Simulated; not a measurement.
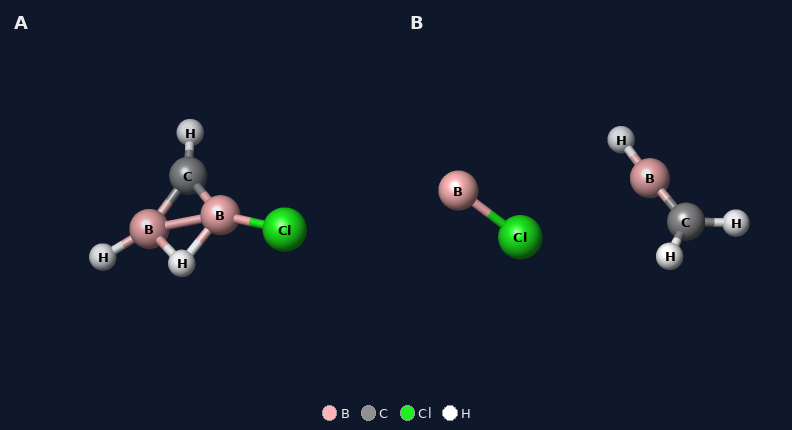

2 stationary structures of one formula. Geometries: PBE-D4/def2-SVP. Electronic energies: PBE-D4/def2-SVP, without zero-point energy. No frequency run is at hand to confirm each as a minimum. Each is one conformer, not always the lowest.

Which is lowest in energy, and by how much?

Answer. A is lowest (Cs); B lies 434.3 kJ/mol above it (C1).

Of two timed runs behind this (inputs of 7 atoms), the shorter took 12 s of wall time and the longer 29 s, on 2 threads of Intel Xeon Platinum 8488C. The hosts were shared, and the program was a development build.
